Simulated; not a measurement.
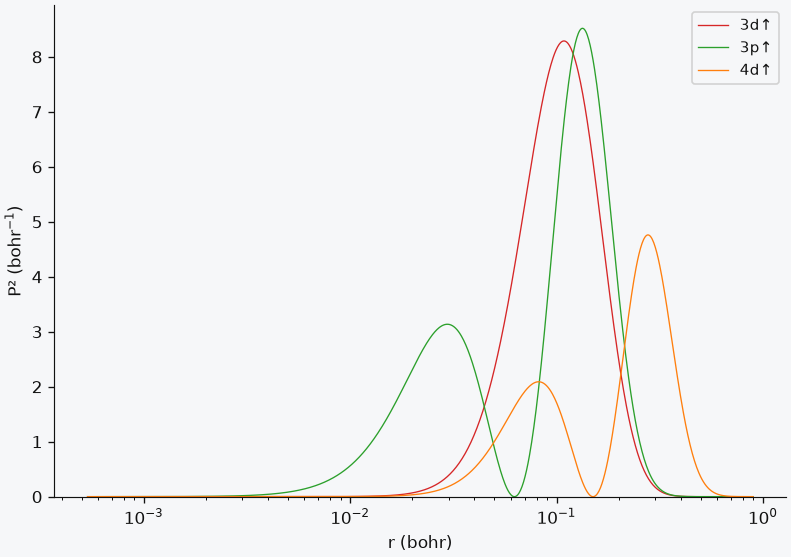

The plutonium ion Pu⁶⁶⁺ in the configuration [Ne] 3s1.5 3p6 3d10 4d0.5 (3s: 1 up, 0.5 down, 4d: 0.5 up, 0 down). Method: scalar-relativistic Kohn-Sham, revPBE, spin-polarised, spherical densities, finite nucleus; computed with the in-house radial solver.

The plot shows the radial probability densities P² of 3p up, 4d up and 3d up.

Q: Read the plot.

Answer: 3d up: outer maximum at 0.109 bohr, ⟨r⟩ = 0.130 bohr, 0 nodes, eigenvalue −7867 eV; 3p up: outer maximum at 0.134 bohr, ⟨r⟩ = 0.144 bohr, 1 node, eigenvalue −8764 eV; 4d up: outer maximum at 0.277 bohr, ⟨r⟩ = 0.280 bohr, 1 node, eigenvalue −4186 eV.

Timing: the run behind this took 0.21 s on one thread (processor not recorded).
